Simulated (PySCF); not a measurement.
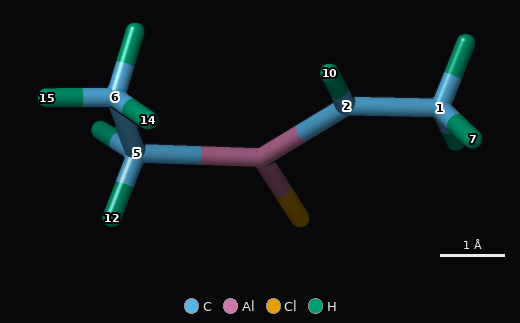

Figure 1. The structure as given in the input (stick view, seen at a tilt; atoms are numbered from 1 in the order of the input). Sticks mark near contacts. Bond lengths as drawn: Al–C 1.95 to 2.01 Å, Al–Cl 2.04 Å, C–C 1.49 to 1.53 Å and C–H 1.09 to 1.10 Å.

# Geometry relaxation of C₄H₉AlCl

System: C₄H₉AlCl, multiplicity 2, SMILES C[CH][Al]([Cl])[CH2]C.
Method: PBE0-D3(BJ)/def2-SVP geometry optimisation, gas phase (PySCF 2.14.0).

Input
```
{"job": {"xc": "PBE0", "basis": "def2-SVP", "d3": "d3bj", "grid": 1, "kind": "geom"}, "charge": 0, "multiplicity": 2}
C      2.698365    -0.397544     0.649321
C      1.346124    -0.226969     0.049620
Al    -0.233155     0.416974     1.001858
Cl    -0.077761     0.875157     2.979163
C     -2.008718     0.642903     0.094318
C     -2.033980     0.110187    -1.343633
H      3.434936     0.222320     0.127951
H      3.041721    -1.431952     0.544650
H      2.704425    -0.132506     1.706287
H      1.319903    -0.486343    -1.008216
H     -2.799302     0.145332     0.676653
H     -2.302125     1.703573     0.083171
H     -1.814310    -0.955728    -1.362664
H     -1.284120     0.613602    -1.950856
H     -3.008842     0.266305    -1.807308
```

The first line tells a small driver script what to run in PySCF; the rest is the geometry in Å.

Run as:
```bash
OMP_NUM_THREADS=1 python <driver script> task.json out
```

What the program printed
```
step   0  E = -859.71269192  max force = 0.041638
step   1  E = -859.71705854  max force = 0.006294
step   2  E = -859.71741989  max force = 0.002428
step   3  E = -859.71757337  max force = 0.001053
step   4  E = -859.71764836  max force = 0.000786
step   5  E = -859.71767824  max force = 0.000596
step   6  E = -859.71769245  max force = 0.000721
step   7  E = -859.71769466  max force = 0.000589
step   8  E = -859.71769329  max force = 0.000587
step   9  E = -859.71769804  max force = 0.000425
optimisation converged
```

Trajectory as extended XYZ (Å, eV, eV/Å), 7 of the 10 frames kept, from step=0 to step=9
```
15
Properties=species:S:1:pos:R:3:forces:R:3 step=0 energy=-23393.97393
C     2.6984   -0.3975    0.6493   -0.5057   0.0925  -0.0443
C     1.3461   -0.2270    0.0496   -0.2705   0.2427   0.5943
Al   -0.2332    0.4170    1.0019   -0.5512  -0.3829  -2.1411
Cl   -0.0778    0.8752    2.9792    0.2235   0.3244   1.5262
C    -2.0087    0.6429    0.0943    0.4833  -0.2064  -0.0498
C    -2.0340    0.1102   -1.3436    0.0630   0.2394   0.6849
H     3.4349    0.2223    0.1280    0.3064   0.1999  -0.1423
H     3.0417   -1.4320    0.5446    0.1760  -0.3448  -0.0018
H     2.7044   -0.1325    1.7063    0.1777   0.0492   0.3664
H     1.3199   -0.4863   -1.0082   -0.1873  -0.0631  -0.3868
H    -2.7993    0.1453    0.6766   -0.0151  -0.0500   0.2208
H    -2.3021    1.7036    0.0832    0.0690   0.1982   0.1548
H    -1.8143   -0.9557   -1.3627    0.0671  -0.4525  -0.1495
H    -1.2841    0.6136   -1.9509    0.2705   0.1475  -0.3834
H    -3.0088    0.2663   -1.8073   -0.3067   0.0061  -0.2484
15
Properties=species:S:1:pos:R:3:forces:R:3 step=2 energy=-23394.10258
C     2.5787   -0.6302    0.8689    0.0635  -0.0873  -0.0429
C     1.2722   -0.4377    0.1860   -0.0852   0.1248   0.0155
Al   -0.2808    0.4072    0.9405   -0.0125   0.0133  -0.0087
Cl   -0.1846    0.9184    3.0039    0.0131  -0.0112  -0.0872
C    -1.9046    0.8145   -0.0628   -0.1043  -0.0311   0.0709
C    -1.9451    0.3090   -1.5048    0.0295   0.0020   0.0002
H     3.3714   -0.0334    0.3769    0.0127  -0.0063   0.0047
H     2.9212   -1.6800    0.8031    0.0121  -0.0021   0.0096
H     2.5566   -0.3439    1.9311    0.0031  -0.0001  -0.0035
H     1.2447   -0.7641   -0.8672    0.0599  -0.0144   0.0700
H    -2.7498    0.3985    0.5180    0.0008   0.0021  -0.0175
H    -2.0683    1.9074   -0.0269    0.0079   0.0052  -0.0054
H    -1.7594   -0.7756   -1.5699   -0.0114  -0.0005   0.0053
H    -1.1809    0.7977   -2.1306    0.0082  -0.0052   0.0004
H    -2.9203    0.4957   -1.9834    0.0027   0.0109  -0.0113
15
Properties=species:S:1:pos:R:3:forces:R:3 step=3 energy=-23394.10676
C     2.5872   -0.6388    0.8648   -0.0188  -0.0235   0.0316
C     1.2765   -0.4124    0.1959    0.0099   0.0542   0.0223
Al   -0.2863    0.4253    0.9413    0.0070  -0.0035  -0.0068
Cl   -0.2001    0.9471    2.9993    0.0167   0.0031  -0.0391
C    -1.9179    0.8113   -0.0607   -0.0335  -0.0428   0.0368
C    -1.9434    0.3044   -1.5026    0.0153   0.0148   0.0019
H     3.3877   -0.0512    0.3750    0.0035   0.0058  -0.0042
H     2.9107   -1.6933    0.7839   -0.0098  -0.0079  -0.0001
H     2.5783   -0.3660    1.9307    0.0152   0.0042   0.0014
H     1.2522   -0.7400   -0.8549   -0.0020  -0.0089  -0.0249
H    -2.7623    0.3899    0.5159   -0.0017  -0.0104  -0.0019
H    -2.0888    1.9027   -0.0285    0.0011   0.0220  -0.0019
H    -1.7528   -0.7791   -1.5658   -0.0079  -0.0122   0.0069
H    -1.1756    0.7965   -2.1209    0.0125  -0.0051  -0.0072
H    -2.9144    0.4871   -1.9907   -0.0074   0.0104  -0.0148
15
Properties=species:S:1:pos:R:3:forces:R:3 step=4 energy=-23394.10880
C     2.5867   -0.6416    0.8719   -0.0328  -0.0033   0.0192
C     1.2860   -0.3908    0.1898    0.0404  -0.0046   0.0107
Al   -0.2824    0.4379    0.9300   -0.0100  -0.0048  -0.0126
Cl   -0.1795    0.9715    2.9811    0.0063   0.0182   0.0150
C    -1.9276    0.8035   -0.0589    0.0096  -0.0143   0.0011
C    -1.9476    0.3000   -1.5026    0.0006   0.0104   0.0009
H     3.4009   -0.0619    0.3954    0.0022   0.0018  -0.0051
H     2.8941   -1.7005    0.7843   -0.0075  -0.0049  -0.0006
H     2.5727   -0.3785    1.9402    0.0009   0.0095  -0.0038
H     1.2701   -0.7187   -0.8612   -0.0046   0.0068  -0.0255
H    -2.7672    0.3747    0.5186    0.0025  -0.0124  -0.0010
H    -2.1048    1.8943   -0.0268   -0.0070   0.0080   0.0053
H    -1.7561   -0.7834   -1.5666   -0.0078  -0.0082   0.0031
H    -1.1777    0.7939   -2.1171    0.0078  -0.0087  -0.0019
H    -2.9166    0.4832   -1.9952   -0.0007   0.0067  -0.0048
15
Properties=species:S:1:pos:R:3:forces:R:3 step=6 energy=-23394.11000
C     2.5803   -0.6420    0.8876    0.0049   0.0158  -0.0062
C     1.3004   -0.3620    0.1797   -0.0059  -0.0371   0.0033
Al   -0.2764    0.4549    0.9160   -0.0026  -0.0019  -0.0095
Cl   -0.1595    1.0272    2.9558   -0.0027   0.0132   0.0184
C    -1.9351    0.7867   -0.0609    0.0246   0.0162  -0.0260
C    -1.9486    0.2882   -1.5066   -0.0087  -0.0005  -0.0020
H     3.4166   -0.0772    0.4310   -0.0002  -0.0084  -0.0014
H     2.8657   -1.7071    0.7996   -0.0001   0.0000   0.0081
H     2.5500   -0.3827    1.9564   -0.0015   0.0033   0.0007
H     1.2999   -0.6804   -0.8751   -0.0002   0.0206   0.0011
H    -2.7665    0.3423    0.5163    0.0047  -0.0079   0.0034
H    -2.1275    1.8754   -0.0249   -0.0141  -0.0090   0.0051
H    -1.7638   -0.7966   -1.5711   -0.0052   0.0012   0.0013
H    -1.1713    0.7780   -2.1155    0.0022  -0.0074   0.0021
H    -2.9132    0.4789   -2.0055    0.0048   0.0019   0.0015
15
Properties=species:S:1:pos:R:3:forces:R:3 step=8 energy=-23394.11002
C     2.5763   -0.6316    0.9196    0.0244   0.0174  -0.0131
C     1.3088   -0.3447    0.1935   -0.0245  -0.0122   0.0024
Al   -0.2791    0.4717    0.9073    0.0105   0.0110   0.0190
Cl   -0.1789    1.1073    2.9317   -0.0070  -0.0107  -0.0302
C    -1.9380    0.7634   -0.0801   -0.0004   0.0181  -0.0062
C    -1.9398    0.2693   -1.5267   -0.0016  -0.0057  -0.0017
H     3.4284   -0.0939    0.4601   -0.0034  -0.0067   0.0010
H     2.8418   -1.7039    0.8564   -0.0007  -0.0001   0.0112
H     2.5400   -0.3506    1.9826   -0.0031  -0.0029   0.0039
H     1.3236   -0.6502   -0.8652    0.0056   0.0007   0.0139
H    -2.7595    0.2960    0.4937    0.0036  -0.0013   0.0022
H    -2.1588    1.8465   -0.0379   -0.0053  -0.0061  -0.0023
H    -1.7660   -0.8173   -1.5896    0.0009   0.0018  -0.0001
H    -1.1507    0.7509   -2.1270   -0.0012  -0.0003   0.0006
H    -2.8970    0.4708   -2.0353    0.0022  -0.0028  -0.0007
15
Properties=species:S:1:pos:R:3:forces:R:3 step=9 energy=-23394.11015
C     2.5773   -0.6271    0.9271    0.0098   0.0103  -0.0039
C     1.3086   -0.3477    0.1998   -0.0112  -0.0048   0.0072
Al   -0.2809    0.4721    0.9058    0.0056   0.0076   0.0105
Cl   -0.1892    1.1116    2.9286   -0.0041  -0.0069  -0.0218
C    -1.9376    0.7617   -0.0864   -0.0016   0.0102   0.0004
C    -1.9381    0.2672   -1.5327    0.0005  -0.0030   0.0001
H     3.4288   -0.0933    0.4625   -0.0010  -0.0020  -0.0001
H     2.8436   -1.6999    0.8738   -0.0028  -0.0008   0.0069
H     2.5410   -0.3379    1.9880   -0.0009   0.0003   0.0022
H     1.3249   -0.6573   -0.8573    0.0048  -0.0047   0.0035
H    -2.7580    0.2923    0.4875    0.0019  -0.0019   0.0001
H    -2.1619    1.8439   -0.0442   -0.0024   0.0001  -0.0017
H    -1.7630   -0.8191   -1.5953    0.0018  -0.0017   0.0001
H    -1.1493    0.7496   -2.1326   -0.0001   0.0002  -0.0011
H    -2.8952    0.4676   -2.0417   -0.0004  -0.0028  -0.0022
```

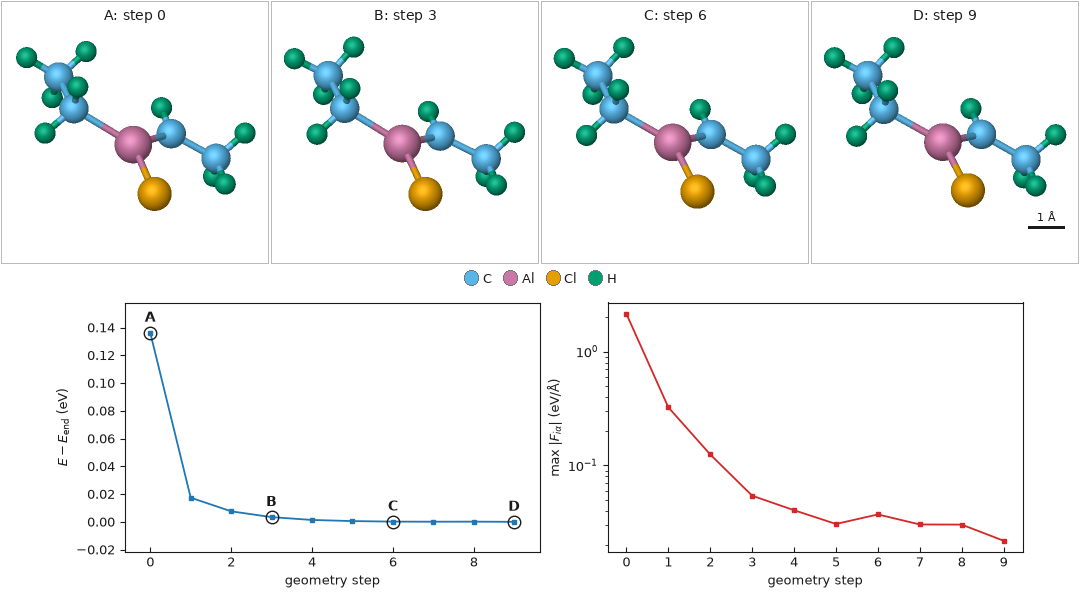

Figure 2. Frames of the relaxation (ball-and-stick view, seen at a tilt) above the curves, on which the letters mark them (steps are counted from 0).

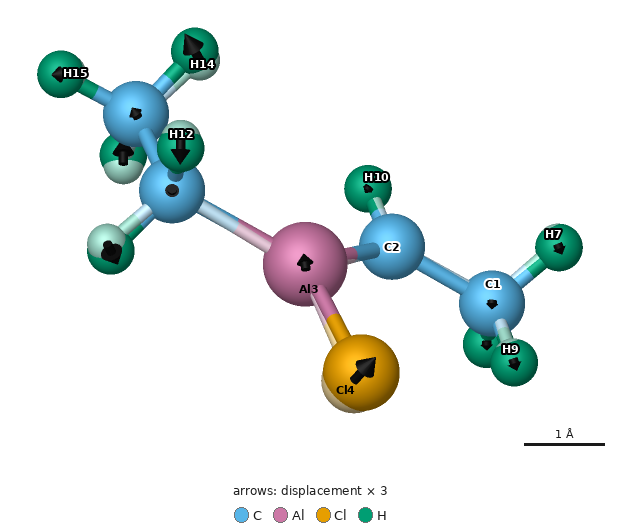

Figure 3. Start (faint) and end (solid) with the displacements as black arrows, magnified 3 times (ball-and-stick view, seen at a tilt). The two geometries are laid on each other by the best rigid fit. Cl4 moves most after the best rigid fit: 0.16 Å. Largest moves by element: Cl 0.16 Å, H 0.14 Å, Al 0.07 Å, C 0.05 Å. Distances before and after: Al3–Cl4 2.036 → 2.124 Å, Al3–C5 2.007 → 1.953 Å, C2–Al3 1.953 → 1.923 Å, C1–H7 1.095 → 1.107 Å. Among the angles that change: Al3–C2–H10 122.2° → 119.0°, C2–Al3–C5 122.1° → 125.3°, Al3–C5–H12 110.4° → 107.3°. The energy falls by 0.136 eV in 9 geometry steps. Largest force component: 2.1 eV/Å at the start, 0.022 eV/Å at the end. (Atoms are counted from 1 in the order of the input.)

Summary

| quantity | value |
| --- | --- |
| outcome | converged |
| total energy | −859.717698 hartree |
| ⟨S²⟩ | 0.754 |
| dipole moment | 2.16 D |
| point group | C1 |
| hardware | 1 CPU thread, shared host |
| wall time | 3.6 min |
| peak memory | 0.6 GiB |

Hardware used: one thread of Arm Neoverse N1. The machine was shared with other jobs.
